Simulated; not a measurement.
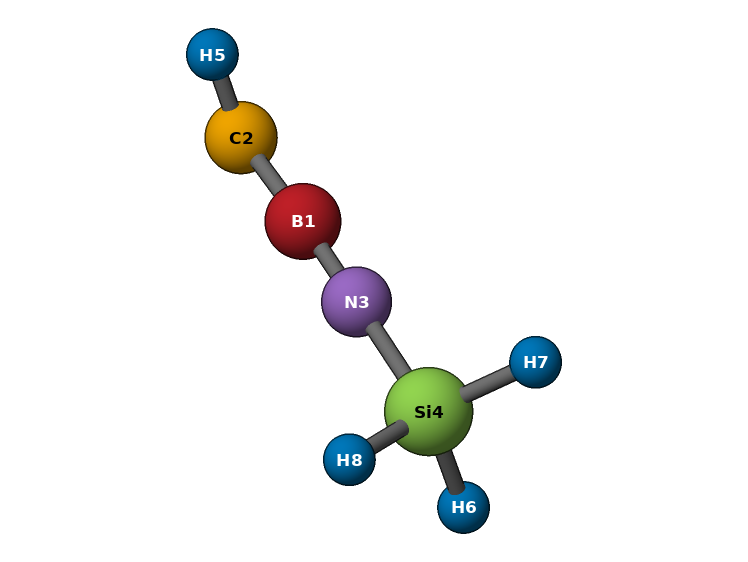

The questions are on Mulliken charges. Computed geometry: PBE0-D4/def2-TZVP optimisation. No frequency run is at hand to confirm it as a minimum. Method: RKS PBE0-D4/def2-TZVP.

Question: Which atom carries the highest charge (most positive or least negative)?

Answer: Si4 (0.21 e).

Question: And the lowest?

Answer: B1 (−0.23 e).

List the Mulliken charges.

```
atom  value (e)
  B1      −0.23
  C2      −0.16
  N3       0.08
 Si4       0.21
  H5       0.17
  H6      −0.03
  H7      −0.02
  H8      −0.02
```

Mulliken values depend strongly on the basis set and can even reverse the polarity of a bond.

Time and hardware: the PBE0-D4/def2-TZVP run behind this (8 atoms in its input) took 26 s of wall time on 2 threads of Arm Neoverse V1. The host was shared, so the time is rough. The program was a development build.
